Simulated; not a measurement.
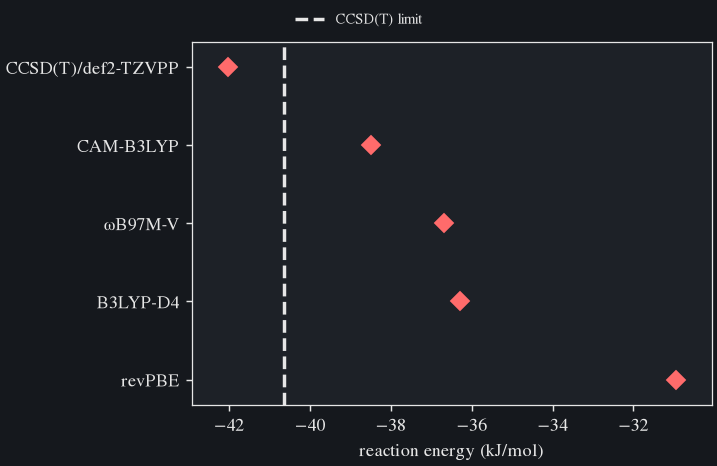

Electronic reaction energy of SiHCl ([SiH]Cl) [singlet] + C₃H₉AlO (C[CH2][Al]([CH3])[OH]) → CH₄Si (C[SiH]) [singlet] + C₂H₆AlClO (C[CH2][Al]([OH])[Cl]) (SMILES in brackets) at several levels (functionals in def2-TZVPP unless a basis is named), isolated molecules at PBE0-D4 triple-zeta geometries, minima by their frequencies, no zero-point or thermal terms. The line is frozen-core CCSD(T) at the basis limit (MP2 extrapolated from triple and quadruple zeta, plus CCSD(T) less MP2 in a smaller set). No dispersion term is added to CAM-B3LYP and revPBE. The distance of CCSD(T)/def2-TZVPP to the limit includes basis error.

What range do the values span, the line included?

Answer. From −42.0 kJ/mol (CCSD(T)/def2-TZVPP) to −31.0 kJ/mol (revPBE).

Give the values.

Answer.
```
             level  kJ/mol  less CCSD(T) limit
CCSD(T)/def2-TZVPP   −42.0                −1.4
         CAM-B3LYP   −38.5                 2.1
           ωB97M-V   −36.7                 4.0
          B3LYP-D4   −36.3                 4.3
            revPBE   −31.0                 9.7
     CCSD(T) limit   −40.6                 0.0
```

Caveats: one conformer of each flexible molecule.
